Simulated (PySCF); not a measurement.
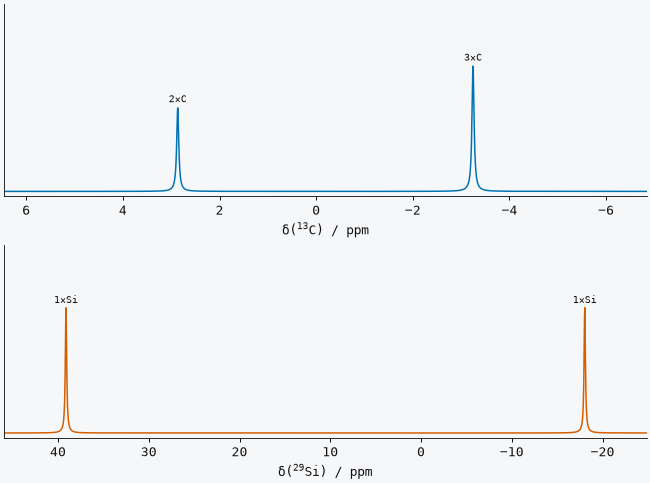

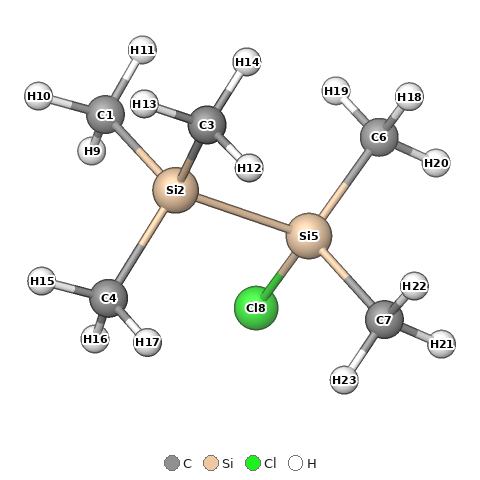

Spectrum and numbered structure of C₅H₁₅ClSi₂, SMILES C[Si](C)(C)[Si](C)(C)Cl. GIAO shifts, PBE0/pcSseg-1 (IEF-PCM water) in PySCF 2.14.0, at a PBE0-D3(BJ)/def2-SVP geometry (no frequency check), against TMS for ¹³C and TMS for ²⁹Si computed at the same level. fully decoupled, line heights follow the number of nuclei, widths are arbitrary (no quadrupolar broadening); values of one conformer, averaged over methyl-type rotors and exact or near symmetry.

Assign the ¹³C signals to the numbered atoms.

| δ (ppm) | nuclei | atoms |
| --- | --- | --- |
| 2.9 | 2 | C6, C7 |
| −3.2 | 3 | C1, C3, C4 |

Which atoms give which ²⁹Si line?

```tsv
δ (ppm)	nuclei	atoms
39.1	1	Si5
−18.0	1	Si2
```

Time and hardware: the PBE0/pcSseg-1 NMR shielding run behind this (23 atoms in its input) took 75 s of wall time on one thread of Arm Neoverse N1, with a peak memory of 1.2 GiB. The host was shared with other jobs, which can slow a run.
